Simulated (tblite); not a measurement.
## C4H9SSi (charge +1): geometry relaxation

C4H9SSi, charge +1, computed with GFN2-xTB geometry optimisation, gas phase (tblite 0.8.0).

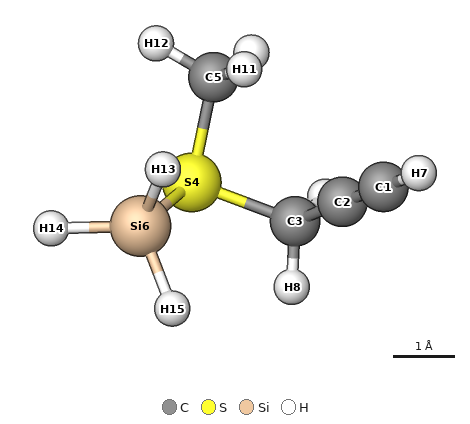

Fig. 1: The input geometry (ball-and-stick view, seen at a tilt; atoms are numbered from 1 in the order of the input). Bond lengths as drawn: C–C 1.22 to 1.44 Å, C–H 1.06 to 1.10 Å, C–S 1.80 to 1.81 Å, H–Si 1.47 to 1.50 Å and S–Si 2.13 Å.

**Input**
```
{"job": {"xc": "GFN2-xTB", "basis": "xTB", "kind": "relax"}, "charge": 1, "multiplicity": 1}
C      2.438900    -0.122800     0.849900
C      1.696800    -0.115900    -0.114200
C      0.839700    -0.129300    -1.276800
S     -0.930800     0.105500    -0.965800
C     -0.831600     1.601900     0.037400
Si    -1.394900    -1.399000     0.471500
H      3.077700    -0.116400     1.694300
H      0.953000    -1.061300    -1.826000
H      1.136500     0.672600    -1.962700
H     -0.395400     2.397900    -0.573600
H     -0.239200     1.468900     0.935100
H     -1.846700     1.902100     0.315000
H     -1.050700    -0.897600     1.837900
H     -2.838700    -1.685700     0.401900
H     -0.619000    -2.612900     0.154200
```

The first line tells a small driver script what to run in tblite; the rest is the geometry in Å.

Command:
```bash
OMP_NUM_THREADS=1 python <driver script> task.json out
```

**The program's output**
```
step      E/eV     max force
  0    -479.75725    3.244
  1    -479.86274    4.727
  2    -480.00977    1.445
  3    -480.03514    0.405
  4    -480.05825    0.563
  5    -480.07571    0.647
  6    -480.08178    0.273
  7    -480.08392    0.099
  8    -480.08523    0.185
  9    -480.08617    0.160
 10    -480.08678    0.057
 11    -480.08731    0.065
 12    -480.08811    0.165
 13    -480.08927    0.212
 14    -480.09048    0.162
 15    -480.09133    0.074
 16    -480.09192    0.080
 17    -480.09251    0.135
 18    -480.09322    0.137
 19    -480.09399    0.098
 20    -480.09468    0.087
 21    -480.09535    0.097
 22    -480.09615    0.135
 23    -480.09712    0.118
 24    -480.09806    0.112
 25    -480.09878    0.077
 26    -480.09934    0.093
 27    -480.09995    0.087
 28    -480.10079    0.125
 29    -480.10175    0.131
 30    -480.10258    0.094
 31    -480.10326    0.062
 32    -480.10388    0.059
 33    -480.10450    0.078
 34    -480.10507    0.072
 35    -480.10558    0.070
 36    -480.10609    0.068
 37    -480.10659    0.076
 38    -480.10699    0.065
 39    -480.10726    0.068
 40    -480.10746    0.043
 41    -480.10765    0.033
 42    -480.10784    0.047
 43    -480.10808    0.076
 44    -480.10841    0.087
 45    -480.10880    0.064
 46    -480.10920    0.057
 47    -480.10956    0.057
 48    -480.10987    0.061
 49    -480.11019    0.057
 50    -480.11049    0.041
 51    -480.11068    0.034
 52    -480.11080    0.029
 53    -480.11091    0.024
 54    -480.11107    0.033
 55    -480.11124    0.038
 56    -480.11141    0.040
 57    -480.11155    0.033
 58    -480.11168    0.032
 59    -480.11185    0.045
 60    -480.11206    0.063
 61    -480.11229    0.063
 62    -480.11251    0.037
 63    -480.11268    0.029
 64    -480.11281    0.032
 65    -480.11293    0.034
 66    -480.11303    0.069
 67    -480.11313    0.030
 68    -480.11322    0.028
 69    -480.11331    0.028
 70    -480.11336    0.022
 71    -480.11348    0.028
 72    -480.11361    0.046
 73    -480.11375    0.036
 74    -480.11384    0.020
 75    -480.11390    0.019
 76    -480.11395    0.026
 77    -480.11404    0.034
 78    -480.11416    0.029
 79    -480.11429    0.025
 80    -480.11438    0.018
 81    -480.11443    0.023
 82    -480.11445    0.017
 83    -480.11447    0.009
 84    -480.11448    0.009
 85    -480.11449    0.012
 86    -480.11450    0.010
 87    -480.11450    0.006
 88    -480.11451    0.006
 89    -480.11452    0.012
 90    -480.11453    0.016
 91    -480.11454    0.013
 92    -480.11455    0.010
 93    -480.11456    0.009
 94    -480.11457    0.014
 95    -480.11459    0.019
 96    -480.11461    0.018
 97    -480.11462    0.009
 98    -480.11463    0.008
 99    -480.11464    0.010
100    -480.11465    0.012
101    -480.11467    0.011
102    -480.11469    0.016
103    -480.11472    0.017
104    -480.11474    0.017
105    -480.11476    0.015
106    -480.11478    0.010
107    -480.11479    0.006
108    -480.11479    0.006
109    -480.11480    0.008
110    -480.11480    0.005
111    -480.11480    0.004
112    -480.11480    0.005
113    -480.11481    0.005
114    -480.11481    0.005
115    -480.11481    0.003
116    -480.11481    0.004
117    -480.11481    0.005
118    -480.11482    0.007
119    -480.11482    0.007
120    -480.11482    0.005
121    -480.11483    0.004
122    -480.11483    0.004
123    -480.11483    0.004
124    -480.11484    0.003
125    -480.11484    0.003
```

**Trajectory as extended XYZ (Å, eV, eV/Å), 12 frames, from step=0 to step=125**
```
15
Properties=species:S:1:pos:R:3:forces:R:3 step=0 energy=-479.75725
C     2.4389   -0.1228    0.8499   -1.1630   0.0440  -1.2950
C     1.6968   -0.1159   -0.1142    0.9470  -0.1110   1.5000
C     0.8397   -0.1293   -1.2768    0.8850   0.0660  -0.2090
S    -0.9308    0.1055   -0.9658    0.0230   1.3010  -1.0380
C    -0.8316    1.6019    0.0374   -0.3380   0.5740   0.0530
Si   -1.3949   -1.3990    0.4715   -0.5800  -2.1150   2.3900
H     3.0777   -0.1164    1.6943   -0.1520  -0.0040  -0.2900
H     0.9530   -1.0613   -1.8260   -0.0570  -0.2260   0.0030
H     1.1365    0.6726   -1.9627   -0.0510   0.0500   0.0670
H    -0.3954    2.3979   -0.5736   -0.0890  -0.1820   0.0680
H    -0.2392    1.4689    0.9351    0.1160  -0.1710   0.0020
H    -1.8467    1.9021    0.3150    0.1680  -0.1070  -0.0960
H    -1.0507   -0.8976    1.8379   -0.0080   0.0360  -0.7300
H    -2.8387   -1.6857    0.4019    0.3380   0.3470  -0.2580
H    -0.6190   -2.6129    0.1542   -0.0400   0.4970  -0.1690
15
Properties=species:S:1:pos:R:3:forces:R:3 step=11 energy=-480.08731
C     2.4002   -0.1179    0.8506    0.0160  -0.0050   0.0630
C     1.6899   -0.1337   -0.1135   -0.0360  -0.0300  -0.0280
C     0.8726   -0.1295   -1.2942    0.0220  -0.0170  -0.0210
S    -0.9269    0.1199   -0.9602   -0.0050   0.0350  -0.0450
C    -0.8406    1.6271    0.0412   -0.0180   0.0270   0.0210
Si   -1.4285   -1.5221    0.5984    0.0280   0.0230  -0.0010
H     3.0564   -0.1163    1.6709   -0.0270   0.0040   0.0230
H     0.9500   -1.0766   -1.8277   -0.0200  -0.0390  -0.0280
H     1.1696    0.6804   -1.9635   -0.0250   0.0120  -0.0070
H    -0.4067    2.4174   -0.5654   -0.0120  -0.0180  -0.0290
H    -0.2308    1.4555    0.9220    0.0250   0.0100   0.0290
H    -1.8532    1.9051    0.3153   -0.0150  -0.0250   0.0180
H    -1.0193   -0.8581    1.8275    0.0340   0.0080   0.0300
H    -2.8579   -1.6445    0.3606   -0.0040   0.0260  -0.0160
H    -0.5791   -2.5986    0.1160    0.0360  -0.0100  -0.0100
15
Properties=species:S:1:pos:R:3:forces:R:3 step=22 energy=-480.09615
C     2.3509   -0.1378    0.8647    0.0440   0.0060   0.1270
C     1.6731   -0.1791   -0.1213   -0.0570   0.0540  -0.0850
C     0.8696   -0.1478   -1.3109   -0.0140   0.0010  -0.0090
S    -0.9228    0.1291   -0.9670    0.0160   0.0800  -0.0250
C    -0.8421    1.6315    0.0450   -0.0360   0.0130   0.0020
Si   -1.3851   -1.5009    0.5981    0.0090  -0.0040   0.0310
H     2.9755   -0.1159    1.7092   -0.0070  -0.0360   0.0050
H     0.9190   -1.0916   -1.8531    0.0150  -0.0280  -0.0360
H     1.1800    0.6651   -1.9710    0.0080  -0.0160   0.0070
H    -0.4480    2.4362   -0.5722   -0.0470  -0.0350   0.0280
H    -0.2081    1.4752    0.9126    0.0370  -0.0110  -0.0300
H    -1.8577    1.8685    0.3511    0.0410   0.0160  -0.0240
H    -0.9585   -0.8567    1.8339    0.0080   0.0080  -0.0130
H    -2.8149   -1.5930    0.3496   -0.0250  -0.0300   0.0330
H    -0.5352   -2.5748    0.1094    0.0080  -0.0190  -0.0100
15
Properties=species:S:1:pos:R:3:forces:R:3 step=34 energy=-480.10507
C     2.2608   -0.1648    0.9057    0.0130  -0.0270  -0.0530
C     1.6480   -0.1827   -0.1249   -0.0160   0.0340   0.0410
C     0.8684   -0.1447   -1.3311   -0.0020  -0.0170   0.0090
S    -0.9270    0.1507   -0.9969    0.0480   0.0160   0.0510
C    -0.8412    1.6415    0.0346    0.0120  -0.0210  -0.0010
Si   -1.3392   -1.4839    0.5949    0.0000   0.0030  -0.0120
H     2.8629   -0.1768    1.7668   -0.0220   0.0000   0.0090
H     0.9141   -1.0962   -1.8628   -0.0080  -0.0010  -0.0150
H     1.2047    0.6509   -1.9992   -0.0280   0.0190   0.0450
H    -0.5195    2.4728   -0.5876   -0.0140  -0.0280  -0.0020
H    -0.1447    1.4890    0.8550    0.0090   0.0110  -0.0430
H    -1.8408    1.8380    0.4107    0.0040  -0.0030  -0.0170
H    -0.8757   -0.8277    1.8096    0.0100   0.0200   0.0040
H    -2.7780   -1.6018    0.4155   -0.0050  -0.0020   0.0000
H    -0.4972   -2.5564    0.0878   -0.0010  -0.0040  -0.0150
15
Properties=species:S:1:pos:R:3:forces:R:3 step=45 energy=-480.10880
C     2.2432   -0.1944    0.9199   -0.0450   0.0030  -0.0450
C     1.6308   -0.1891   -0.1116    0.0270   0.0170   0.0250
C     0.8626   -0.1368   -1.3268    0.0350  -0.0170   0.0180
S    -0.9323    0.1452   -0.9965    0.0020  -0.0320  -0.0220
C    -0.8372    1.6411    0.0187   -0.0010   0.0300   0.0080
Si   -1.3223   -1.4834    0.6009   -0.0020   0.0110  -0.0100
H     2.8186   -0.2099    1.8005   -0.0150  -0.0140  -0.0510
H     0.9209   -1.0777   -1.8764   -0.0030   0.0150  -0.0020
H     1.1896    0.6771   -1.9776    0.0170  -0.0050   0.0510
H    -0.5590    2.4726   -0.6227   -0.0030   0.0010  -0.0170
H    -0.0998    1.5084    0.8058   -0.0130   0.0120  -0.0060
H    -1.8238    1.8234    0.4324   -0.0030  -0.0020   0.0170
H    -0.8393   -0.8050    1.7960    0.0040  -0.0160   0.0180
H    -2.7635   -1.6103    0.4476   -0.0060   0.0060   0.0030
H    -0.4929   -2.5532    0.0679    0.0050  -0.0090   0.0130
15
Properties=species:S:1:pos:R:3:forces:R:3 step=56 energy=-480.11141
C     2.2166   -0.2236    0.9345    0.0280  -0.0110   0.0260
C     1.6162   -0.2095   -0.1028    0.0040   0.0120  -0.0310
C     0.8631   -0.1268   -1.3242    0.0180  -0.0020   0.0110
S    -0.9355    0.1376   -1.0000    0.0200  -0.0160  -0.0200
C    -0.8413    1.6469   -0.0031   -0.0200   0.0180  -0.0090
Si   -1.3088   -1.4825    0.6102    0.0050   0.0000   0.0120
H     2.7922   -0.2546    1.8133   -0.0080  -0.0140  -0.0070
H     0.9339   -1.0480   -1.9041   -0.0020   0.0100  -0.0020
H     1.1999    0.7126   -1.9361   -0.0190  -0.0160   0.0020
H    -0.6139    2.4748   -0.6684    0.0030   0.0190  -0.0070
H    -0.0671    1.5424    0.7516   -0.0060   0.0040   0.0090
H    -1.8120    1.8114    0.4528   -0.0130  -0.0090   0.0120
H    -0.8072   -0.8136    1.8029   -0.0040   0.0050   0.0060
H    -2.7527   -1.6014    0.4761   -0.0070   0.0050  -0.0020
H    -0.4879   -2.5577    0.0754    0.0010  -0.0070  -0.0010
15
Properties=species:S:1:pos:R:3:forces:R:3 step=68 energy=-480.11322
C     2.2207   -0.2664    0.9392   -0.0050  -0.0030  -0.0160
C     1.6338   -0.2162   -0.1049   -0.0050   0.0020   0.0270
C     0.8799   -0.1132   -1.3230   -0.0190   0.0030  -0.0060
S    -0.9225    0.1288   -0.9975    0.0060   0.0050  -0.0070
C    -0.8593    1.6562   -0.0217   -0.0100  -0.0180  -0.0110
Si   -1.3003   -1.4794    0.6263    0.0040   0.0020   0.0030
H     2.7843   -0.3231    1.8237    0.0190  -0.0070   0.0070
H     0.9562   -1.0220   -1.9212    0.0030   0.0020  -0.0060
H     1.2028    0.7412   -1.9205    0.0100  -0.0050   0.0000
H    -0.6773    2.4839   -0.7015    0.0030   0.0030  -0.0050
H    -0.0658    1.5884    0.7166    0.0040  -0.0040   0.0130
H    -1.8242    1.7901    0.4559   -0.0130  -0.0030   0.0060
H    -0.7939   -0.8138    1.8188    0.0020   0.0150  -0.0040
H    -2.7467   -1.5814    0.4953    0.0070   0.0040  -0.0020
H    -0.4922   -2.5653    0.0928   -0.0030   0.0050   0.0000
15
Properties=species:S:1:pos:R:3:forces:R:3 step=79 energy=-480.11429
C     2.2318   -0.3024    0.9412   -0.0050  -0.0010  -0.0100
C     1.6329   -0.2261   -0.0945    0.0100  -0.0060   0.0000
C     0.8870   -0.1038   -1.3164   -0.0100  -0.0010  -0.0010
S    -0.9184    0.1252   -1.0087   -0.0050  -0.0110   0.0150
C    -0.8806    1.6539   -0.0348    0.0090  -0.0150  -0.0030
Si   -1.2900   -1.4641    0.6334   -0.0070  -0.0040  -0.0050
H     2.8027   -0.3801    1.8198    0.0010   0.0000   0.0030
H     0.9717   -1.0024   -1.9288    0.0070  -0.0060  -0.0030
H     1.2139    0.7595   -1.8981    0.0130   0.0090  -0.0010
H    -0.7212    2.4840   -0.7170   -0.0040   0.0170  -0.0010
H    -0.0808    1.6052    0.6985    0.0060  -0.0080   0.0050
H    -1.8437    1.7649    0.4518   -0.0210   0.0140   0.0000
H    -0.7799   -0.7838    1.8158    0.0050   0.0110   0.0000
H    -2.7369   -1.5609    0.5080   -0.0080   0.0010   0.0020
H    -0.4927   -2.5609    0.1079    0.0090   0.0010  -0.0010
15
Properties=species:S:1:pos:R:3:forces:R:3 step=90 energy=-480.11453
C     2.2399   -0.3075    0.9379    0.0040  -0.0010   0.0120
C     1.6366   -0.2297   -0.0949   -0.0080   0.0000  -0.0140
C     0.8890   -0.1039   -1.3158    0.0020   0.0030   0.0000
S    -0.9175    0.1240   -1.0093   -0.0010  -0.0050  -0.0010
C    -0.8862    1.6520   -0.0341   -0.0020   0.0020  -0.0030
Si   -1.2926   -1.4615    0.6339    0.0040   0.0000   0.0050
H     2.8133   -0.3862    1.8150   -0.0030  -0.0010  -0.0030
H     0.9754   -1.0011   -1.9307   -0.0030   0.0050   0.0010
H     1.2176    0.7614   -1.8943   -0.0010  -0.0010   0.0020
H    -0.7213    2.4837   -0.7136    0.0060   0.0030   0.0020
H    -0.0925    1.6006    0.7058   -0.0010   0.0010   0.0020
H    -1.8542    1.7659    0.4438    0.0040  -0.0040  -0.0060
H    -0.7817   -0.7732    1.8119    0.0000   0.0000   0.0010
H    -2.7396   -1.5591    0.5092   -0.0020  -0.0010   0.0000
H    -0.4907   -2.5574    0.1134    0.0030  -0.0020   0.0000
15
Properties=species:S:1:pos:R:3:forces:R:3 step=102 energy=-480.11469
C     2.2363   -0.3151    0.9364    0.0010  -0.0020  -0.0020
C     1.6360   -0.2342   -0.0981    0.0010   0.0010  -0.0050
C     0.8893   -0.1011   -1.3185   -0.0080   0.0030   0.0010
S    -0.9173    0.1224   -1.0086   -0.0010   0.0020  -0.0080
C    -0.8878    1.6521   -0.0362   -0.0010  -0.0010  -0.0020
Si   -1.2873   -1.4598    0.6388   -0.0020  -0.0110   0.0120
H     2.8090   -0.3974    1.8134   -0.0010  -0.0020   0.0020
H     0.9756   -0.9933   -1.9407    0.0020   0.0060   0.0070
H     1.2163    0.7694   -1.8903   -0.0010  -0.0050   0.0020
H    -0.7088    2.4823   -0.7140    0.0020  -0.0020   0.0000
H    -0.1047    1.5978    0.7149   -0.0020   0.0000  -0.0010
H    -1.8620    1.7708    0.4274    0.0010   0.0050   0.0030
H    -0.7811   -0.7655    1.8159    0.0000  -0.0050  -0.0080
H    -2.7346   -1.5644    0.5166    0.0080   0.0030  -0.0030
H    -0.4833   -2.5562    0.1212    0.0000   0.0090   0.0040
15
Properties=species:S:1:pos:R:3:forces:R:3 step=113 energy=-480.11481
C     2.2327   -0.3268    0.9354   -0.0020   0.0000  -0.0020
C     1.6341   -0.2355   -0.0992    0.0020  -0.0010   0.0040
C     0.8876   -0.0960   -1.3191   -0.0020  -0.0010   0.0010
S    -0.9193    0.1202   -1.0088    0.0010   0.0040   0.0010
C    -0.8910    1.6524   -0.0403    0.0010  -0.0010  -0.0010
Si   -1.2814   -1.4593    0.6446   -0.0010  -0.0010   0.0000
H     2.8031   -0.4160    1.8133    0.0020  -0.0010   0.0000
H     0.9781   -0.9840   -1.9462   -0.0010  -0.0020  -0.0010
H     1.2126    0.7786   -1.8854    0.0010   0.0000  -0.0010
H    -0.7019    2.4794   -0.7193   -0.0010   0.0010  -0.0010
H    -0.1143    1.5966    0.7171   -0.0010   0.0010   0.0000
H    -1.8680    1.7780    0.4154   -0.0010   0.0020   0.0000
H    -0.7756   -0.7599    1.8182    0.0000   0.0000   0.0010
H    -2.7282   -1.5665    0.5221    0.0020  -0.0020  -0.0010
H    -0.4726   -2.5531    0.1304    0.0010   0.0010  -0.0010
15
Properties=species:S:1:pos:R:3:forces:R:3 step=125 energy=-480.11484
C     2.2333   -0.3304    0.9353    0.0010  -0.0010   0.0000
C     1.6332   -0.2376   -0.0983   -0.0010   0.0000  -0.0010
C     0.8861   -0.0962   -1.3177   -0.0010   0.0000   0.0000
S    -0.9206    0.1219   -1.0073    0.0010   0.0010   0.0000
C    -0.8924    1.6557   -0.0413    0.0010   0.0010   0.0000
Si   -1.2795   -1.4596    0.6452    0.0010   0.0000   0.0000
H     2.8056   -0.4217    1.8117    0.0000   0.0000   0.0000
H     0.9745   -0.9844   -1.9451    0.0010   0.0020   0.0000
H     1.2127    0.7780   -1.8838   -0.0020  -0.0020   0.0000
H    -0.7002    2.4810   -0.7215   -0.0020   0.0000   0.0000
H    -0.1178    1.6006    0.7183    0.0000  -0.0010   0.0010
H    -1.8706    1.7840    0.4116    0.0020  -0.0010  -0.0010
H    -0.7770   -0.7597    1.8198   -0.0010   0.0020   0.0010
H    -2.7254   -1.5737    0.5202   -0.0020   0.0000   0.0000
H    -0.4662   -2.5500    0.1310    0.0020  -0.0010  -0.0010
```

**Key numbers**

| quantity | value |
| --- | --- |
| outcome | converged |
| total energy | −480.1148 eV |
| hardware | 1 CPU thread, shared host |
| wall time | 0.6 s |
| peak memory | 0.18 GiB |

Hardware: one thread of Arm Neoverse V2. The machine was shared with other jobs.
